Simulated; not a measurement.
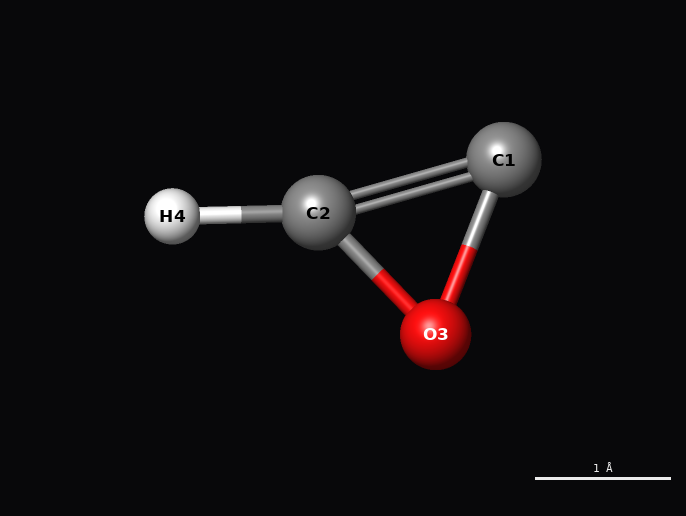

Orthographic view with a scale bar. State: charge +1, singlet. The computed structure is the end point of a PBE0-D4/def2-TZVP optimisation. No frequency run is at hand to confirm it as a minimum.

Give an XYZ file in the frame of the picture: x to the right, y up, z towards the viewer, origin at the mean of the atomic positions.

```xyz
4
C2HO
C    1.09   0.53  -0.20
C   -0.29   0.13   0.01
O    0.58  -0.77   0.06
H   -1.38   0.11   0.13
```

The PBE0-D4/def2-TZVP relaxation behind this (4 atoms in its input) took 6 s (wall time) on 2 threads of Arm Neoverse V1. The host was shared with other jobs. The program was a development build.
